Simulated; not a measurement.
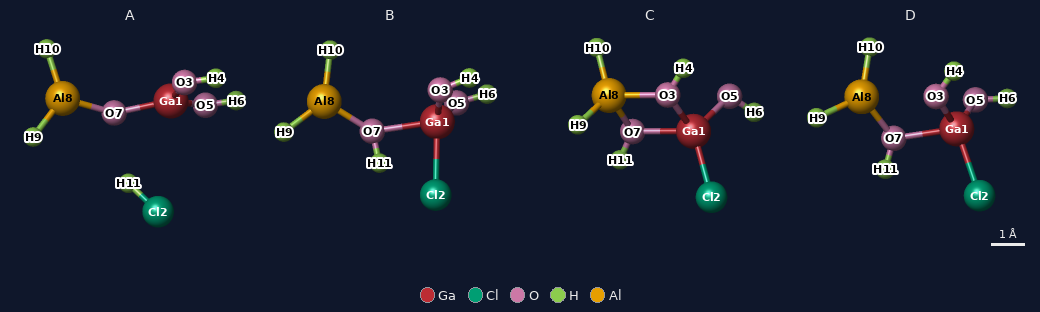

4 geometries from one relaxation of GaAlH5O3Cl, in shuffled order. A ball-and-stick model, seen face on.

The run was meant to prepare an end point of a later path (reaction) calculation, from a guessed geometry; whether the relaxed structure still is that end point isn't judged here.

Method: RKS PBE-D4/def2-SVP. (no spin polarisation; force threshold 0.03 eV/Å; at most 50 steps)

Put them in the order of the run, from the start to the converged end.

Answer. A, B, D, C. They are steps 0, 9, 15, 27, at +63.4 kcal/mol, +40.4 kcal/mol, +21.6 kcal/mol relative to the last. After 25 accepted moves (27 points after the start) the energy has fallen by 63.4 kcal/mol. Largest force component: 0.98 eV/Å at the start, 0.018 eV/Å at the end. The line search rejected the trial steps at points 6, 23 of the run, counted from 0. H4 moves most after the best rigid fit: 1.65 Å. By element the largest moves are H 1.65 Å, O 1.23 Å, Cl 1.12 Å, Ga 0.93 Å, Al 0.91 Å. Near-neighbour distances that change, for instance: O3–Al8 3.990 → 1.892 Å, Cl2–H11 1.344 → 3.320 Å, Ga1–Cl2 3.436 → 2.167 Å, O7–H11 2.202 → 0.974 Å. New bonds form, among them: Ga1–Cl2 (3.44 → 2.17 Å), O3–Al8 (3.99 → 1.89 Å), O7–H11 (2.20 → 0.97 Å). Bonds break, among them: Cl2–H11 (1.34 → 3.32 Å). Among the angles between lasting bonds that change: Ga1–O7–Al8 142.5° → 98.5°, O3–Ga1–O7 113.8° → 79.9°, O3–Ga1–O5 128.9° → 106.2°.

Limits of the set-up: the start holds two separate molecules, 2.2 Å apart at their closest, whose relative position is a soft coordinate.

The PBE-D4/def2-SVP relaxation behind this (11 atoms in its input) took 49 s on 4 threads of Arm Neoverse V2, with a peak memory of 0.21 GiB. The command was `dft run input.yaml --threads 4 --pin off --max-ram 5120MiB --backend cpu --events-out ev --progress --plain --runs-dir out`. The host was shared, and the program was a development build.
